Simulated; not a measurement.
# PtSSe/PtSSe (1T bilayer): band gap by G0W0 on HSE06, part 2 of 2

Wanted: the fundamental gap of PtSSe/PtSSe (1T bilayer) with a many-body correction, and what it costs.

HSE06, then G0W0 on it, plane waves, PAW. Known limits of the many-body steps: not at the basis limit; coarse mesh for a sheet; no spin polarisation; d states lean on the start; no spin-orbit coupling.

So far. Step 2 (The starting point: HSE06): The gap is indirect, with the least direct gap 0.68 eV higher.

In doubt: masses and optical values from hybrid runs of this build are listed as unsure, which bears on the screening that GW takes from such a start.

### 3. The quasiparticle correction

Now the one-shot GW correction: screening in the RPA, then the self-energy of the levels asked for. This step takes PAW set soft_1 files.

This step: G0W0 on HSE06, plane waves, PAW; PAW set soft_1.

Input file input.yaml:

```yaml
crystal:
  lattice:
    - [3.5939179393, 0.0, 0.0]
    - [-1.7969589697, 3.1124242346, 0.0]
    - [0.0, 0.0, 38.1]
  atoms:
    - { symbol: Pt, position: [0.0, 0.0, 0.4376916655] }
    - { symbol: S, position: [0.3333333333, 0.6666666667, 0.469094015] }
    - { symbol: Se, position: [0.6666666667, 0.3333333333, 0.4024793066] }
    - { symbol: Pt, position: [0.6666666667, 0.3333333333, 0.5623057712] }
    - { symbol: S, position: [0.0, 0.0, 0.5311928772] }
    - { symbol: Se, position: [0.3333333333, 0.6666666667, 0.5975206934] }
  periodic: [true, true, false]
kpoints:
  mp_grid: { grid: [6, 6, 1] }
hamiltonian:
  xc: hse06
  pseudopotentials: { kind: paw, paw: { folder: soft_1 } }
scf:
  occupations: { method: fixed }
gw:
  n_empty_bands: 292
  ecut_chi: 45
  qp_bands: [v2, c2]
  qp_kpoints: band_edges
  screening: { model: contour_deformation }
```

Command:

```console
$ dft run input.yaml --threads 8 --pin off --max-ram 17510MiB --backend cpu --events-out ev --progress --plain --runs-dir out
```

Numbers of over 12 decimals in the logs are rounded to 6 here.

What it wrote:

```text
[...]
Crystal: 6 atoms, lattice volume = 426.179 Å³
Basis set: ecut = 420 eV, 8191 PW (Γ)
Bands: 48, of which v1, the nominal top of the filled ones, is band 40 counted from 1 (39 counted from 0)
Symmetry: 6 space group operations
[...]
k-points: 7 of 36 (time reversal used)
[...]
SCF iter  11: F=-37793.661459 eV  HF=-37793.661465 eV  |F-HF|=6.66e-6  |Δ(HF+E_count)|=   4.91e-5  Δρ=7.91e-5  dr2=1.62e-5  ethr=3.28e-7  ⟨swp⟩=3.3  Hψ=829  notcnv=0
SCF 1 stopped early in 11 iterations: F = -37793.661459 eV  dr2 = 1.62e-5
[...]
Frozen-core exchange: fock
SCF iter   1: F=—  HF=-37802.056499 eV  |F-HF|=—  |Δ(HF+E_count)|=         —  Δρ=3.47e-3  dr2=2.63e-2  ethr=2.03e-7  ⟨swp⟩=15.4  Hψ=2138  notcnv=1
[...]
SCF iter  10: F=-37802.070636 eV  HF=-37802.070636 eV  |F-HF|=6.80e-7  |Δ(HF+E_count)|=   5.56e-6  Δρ=1.47e-5  dr2=1.04e-5  ethr=4.85e-8  ⟨swp⟩=3.0  Hψ=761  notcnv=0
SCF 2 stopped early in 10 iterations: F = -37802.070636 eV  dr2 = 1.04e-5
hybrid outer 1: dexx = +3.557e-2 eV, tail = 2.28e-4 eV
[...]
Frozen-core exchange: fock
SCF iter   1: F=—  HF=-37802.071061 eV  |F-HF|=—  |Δ(HF+E_count)|=         —  Δρ=6.04e-5  dr2=1.03e-5  ethr=1.42e-6  ⟨swp⟩=3.7  Hψ=783  notcnv=0
[...]
SCF iter   6: F=-37802.071066 eV  HF=-37802.071066 eV  |F-HF|=9.05e-9  |Δ(HF+E_count)|=   1.57e-8  Δρ=7.35e-7  dr2=3.94e-8  ethr=2.18e-10  ⟨swp⟩=3.4  Hψ=782  notcnv=0
SCF 3 converged in 6 iterations: F = -37802.071066 eV  dr2 = 3.94e-8
[...]
NSCF: frozen V_eff on 7 k-points
Exchange-term sweep: 0 of 7 (spin, k) points
Exchange-term sweep: 1 of 7 (spin, k) points
Exchange-term sweep: 2 of 7 (spin, k) points
Exchange-term sweep: 3 of 7 (spin, k) points
Exchange-term sweep: 4 of 7 (spin, k) points
Exchange-term sweep: 5 of 7 (spin, k) points
Exchange-term sweep: 6 of 7 (spin, k) points
Exchange-term sweep: 7 of 7 (spin, k) points
G₀W₀ screening: q 1/7
[... further progress lines ...]
[...]
Free energy (F): -37802.071067 eV
Frozen-core exchange: fock
[...]
Internal energy: -37802.071067 eV  (E = F + TS)
E sigma→0 (E₀):  -37802.071067 eV
Fermi energy:    -5.405710 eV
[...]
--- Band table (eV; the first three rows and the last of 7) ---
  k-point 0: bands = [... 36 lower, -6.4590, -6.1129, -6.1129, -5.5152, -2.4142, -2.4142, -2.0188]
  k-point 1: bands = [... 36 lower, -6.5740, -6.5462, -6.1927, -5.4057, -3.6001, -3.2772, -2.8022]
  k-point 2: bands = [... 36 lower, -7.4713, -7.0836, -6.9893, -6.5536, -3.6611, -2.9873, -2.8886]
  k-point 6: bands = [... 36 lower, -7.7433, -7.6631, -7.2924, -7.0457, -3.9704, -3.6350, -3.2346]
  the weakly bound empty levels are not read free of the cell's end (exact_exchange)
  guard bands above this table: 5 of the run's 48 bands. The solve was not asked for them (output.publish_guard_bands: true or output.eigenvalues: true publishes all)
--- G₀W₀: contour deformation, 7 samples at zero and on the imaginary axis and 2 off it, 36 q-points, 292 empty bands' worth ---
  eigenvalues of the whole cell's RPA ε∞ on this k-mesh (on a slab, of 1 + 4πα/V) = 1.2332, 4.3511, 4.3511; static W/v taken at q = 0 is 0.408122
  gw.qp_kpoints: band_edges: 6 of 7 stored k-points solved, in 1 pass; an edge of the gap read off the rows below is read off those points alone
    valence top: of the k-points left out ik 3 came nearest to being solved in a further pass, in band 40 (counted from 1, as in the quasiparticle table): it holds the edge there only if its correction is more favourable than any solved in that band by at least 1.864 eV; those differ by 0.217 eV
    conduction bottom: of the k-points left out ik 3 came nearest to being solved in a further pass, in band 41 (counted from 1, as in the quasiparticle table): it holds the edge there only if its correction is more favourable than any solved in that band by at least 1.166 eV; those differ by 0.084 eV
    ik  band        ε_KS         Σx   Σc(E_QP)       V_xc       Z   E_QP_lin       E_QP  E_QP is
     0    39     -6.1129   -18.1827     1.6686   -16.8742  0.7638    -5.7551    -5.7527  root
     0    40     -5.5152   -17.8381     1.5359   -16.6531  0.7612    -5.1664    -5.1642  root
     0    41     -2.4142   -16.6708    -2.7256   -20.1790  0.7457    -1.6139    -1.6317  root
     0    42     -2.4142   -16.6708    -2.7256   -20.1790  0.7457    -1.6139    -1.6317  root
     1    39     -6.1927   -19.6354     1.9537   -18.0918  0.7640    -5.7858    -5.7826  root
     1    40     -5.4057   -19.4715     1.6681   -18.2295  0.7648    -4.9826    -4.9796  root
     1    41     -3.6001   -16.0424    -2.4773   -19.2412  0.7695    -2.8662    -2.8787  root
     1    42     -3.2772   -16.0186    -2.5594   -19.3188  0.7662    -2.5219    -2.5364  root
     2    39     -6.9893   -19.9823     2.3455   -18.0249  0.7490    -6.6046    -6.6013  root
     2    40     -6.5536   -19.9824     2.2134   -18.1726  0.7530    -6.1537    -6.1500  root
     2    41     -3.6611   -16.8830    -2.6196   -20.2480  0.7684    -2.9021    -2.9158  root
     2    42     -2.9873   -15.9391    -2.8375   -19.4985  0.7576    -2.2469    -2.2654  root
     4    39     -6.4015   -19.0531     2.0159   -17.3943  0.7581    -6.0471    -6.0444  root
     4    40     -5.9825   -20.5343     2.0933   -18.8899  0.7612    -5.5374    -5.5336  root
     4    41     -3.7932   -15.3887    -2.6102   -18.6979  0.7696    -3.0825    -3.0942  root
     4    42     -3.4971   -16.3155    -2.7092   -19.7592  0.7661    -2.7489    -2.7627  root
     5    39     -7.0545   -22.0174     2.6985   -19.7873  0.7506    -6.5910    -6.5861  root
     5    40     -6.7682   -21.9693     2.6373   -19.8161  0.7512    -6.2894    -6.2840  root
     5    41     -3.7262   -15.9464    -2.6600   -19.3158  0.7667    -3.0041    -3.0167  root
     5    42     -3.3335   -15.8377    -2.7989   -19.3542  0.7616    -2.6012    -2.6159  root
     6    39     -7.2924   -23.9395     3.1444   -21.3444  0.7455    -6.7505    -6.7430  root
     6    40     -7.0457   -23.9295     3.1103   -21.3867  0.7459    -6.4855    -6.4782  root
     6    41     -3.9704   -16.2262    -2.7060   -19.6503  0.7663    -3.2396    -3.2523  root
     6    42     -3.6350   -15.8095    -2.7669   -19.2878  0.7635    -2.9105    -2.9236  root
```

Wall time 6.7 min (8 threads of Arm Neoverse V1, shared host); peak memory 11 GiB; 50 min of CPU time.

Numbers from this step:

```
bands summed                                 : 332
plane waves in the screening matrix          : 239
q-points in the mesh                         : 36
G0W0 gap on the mesh                         : 1.727 eV
k of the valence top                         : 0, 0.1667, 0
k of the conduction bottom                   : 0.3333, 0.3333, 0
starting gap on the mesh                     : 1.435 eV
Z at the valence top                         : 0.7648
Z at the conduction bottom                   : 0.7663
least direct G0W0 gap on the computed points : 2.101 eV
```

The gap on the mesh goes from 1.44 eV to 1.73 eV, a correction of +0.29 eV. Between the two edge states, bare exchange in place of the xc potential would open the gap by 4.67 eV, and correlation takes back 4.37 eV. The start differs from the 1.12 eV found before because this mesh misses an edge.

Limits: finite bands, cutoff and mesh; coarse mesh for a sheet; no spin polarisation; d states lean on the start; no spin-orbit coupling. v1 is the top filled band, c1 the lowest empty one. The levels before and after the correction (eV, zero at the valence-band top of each column):

```
       conduction bottom  valence top
HSE06               1.44         0.00
 G0W0               1.73         0.00
```

```
                    level  occupation  energy (eV)
HSE06      (0 0.167 0) v2           2       -0.787
HSE06      (0 0.167 0) v1           2        0.000
HSE06      (0 0.167 0) c1           0        1.806
HSE06      (0 0.167 0) c2           0        2.128
HSE06  (0.333 0.333 0) v2           2       -1.887
HSE06  (0.333 0.333 0) v1           2       -1.640
HSE06  (0.333 0.333 0) c1           0        1.435
HSE06  (0.333 0.333 0) c2           0        1.771
 G0W0      (0 0.167 0) v2           2       -0.803
 G0W0      (0 0.167 0) v1           2        0.000
 G0W0      (0 0.167 0) c1           0        2.101
 G0W0      (0 0.167 0) c2           0        2.443
 G0W0  (0.333 0.333 0) v2           2       -1.763
 G0W0  (0.333 0.333 0) v1           2       -1.499
 G0W0  (0.333 0.333 0) c1           0        1.727
 G0W0  (0.333 0.333 0) c2           0        2.056
```

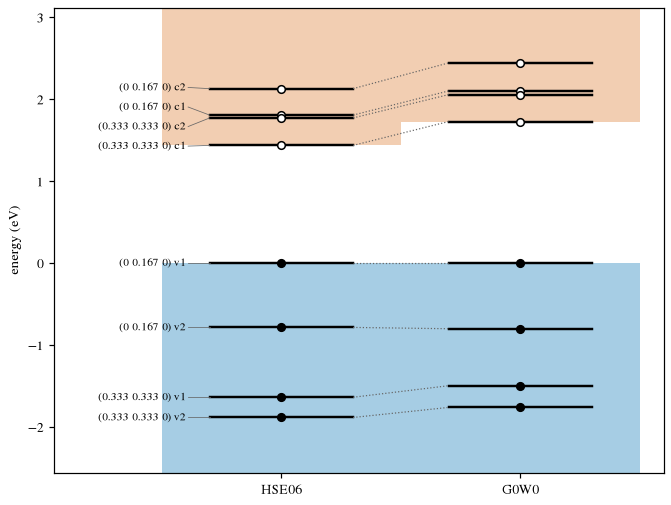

Levels before and after the correction. Shaded: valence and conduction bands. Filled marks are occupied levels, open marks empty ones.

The parts of the quasiparticle energy at the two band edges (eV; QP = start + Σx + Σc − Vxc):

```
 run               edge  start      Σx     Σc     Vxc     Z     QP
G0W0        valence top  -5.41  -19.47   1.67  -18.23  0.76  -4.98
G0W0  conduction bottom  -3.97  -16.23  -2.71  -19.65  0.77  -3.25
```

For a hybrid start, Vxc holds its share of exact exchange.

### 4. Results

| Item | Value |
| --- | --- |
| HSE06 gap | 1.12 eV, indirect |
| G0W0 gap on the mesh | 1.73 eV, from k = (0.000, 0.167, 0.000) to k = (0.333, 0.333, 0.000) |
| GW settings | 6×6×1 mesh, 292 empty bands, screening to 45 eV, PAW set soft_1 files |
| known limits | not at the basis limit; coarse mesh for a sheet; no spin polarisation; d states lean on the start; no spin-orbit coupling |

In words: The starting gap on the GW mesh lies 0.31 eV above that of the first step, which used other files or more points, so the gap over the zone is lower by roughly that much. The correction moves the gap on the mesh from 1.44 eV to 1.73 eV (+0.29 eV): the valence edge shifts by +0.43 eV and the conduction edge by +0.72 eV on the run's own scale; in a sheet such absolute shifts are far from their band limit. Z is 0.76 and 0.77 at the edges, as usual for well-defined quasiparticles. The GW step took 6.7 min, about 2.9 times the 2.3 min of the HSE06 step. Bands and cutoff are finite, so the gap is not at the basis limit. The miss can reach some tenths of an eV and take either sign; the mesh is an error of its own. The mesh in the plane is coarse for a sheet; gap and any exciton binding can still move on denser ones. The runs have no spin polarisation. For a closed low-spin shell that is the natural state; where a d or f shell is open it is a constraint, and the gap is then not the crystal's own. With d states at the gap, one-shot GW leans hard on its start. The many-body steps are scalar-relativistic: spin-orbit coupling is not in them.

[Paths, hosts, dates, memory and timing lines, banners, echoed tables and standing remarks are left out of the program output.]

[Logs are printed without paths, hosts, clocks, repeated set-up lines and the standing remarks that a program may print on its own settings, such as how far it seeks lower states.]

[Runs of the session that timed out or met a known fault of the program may be left out.]

[Cells called generated may have been cut or substituted from an entry of the Crystallography Open Database or the Materials Project.]

[Hosts, paths, dates, database ids (printed as entryN), source tags and the programs' standing remarks are cut or masked in the printed files.]
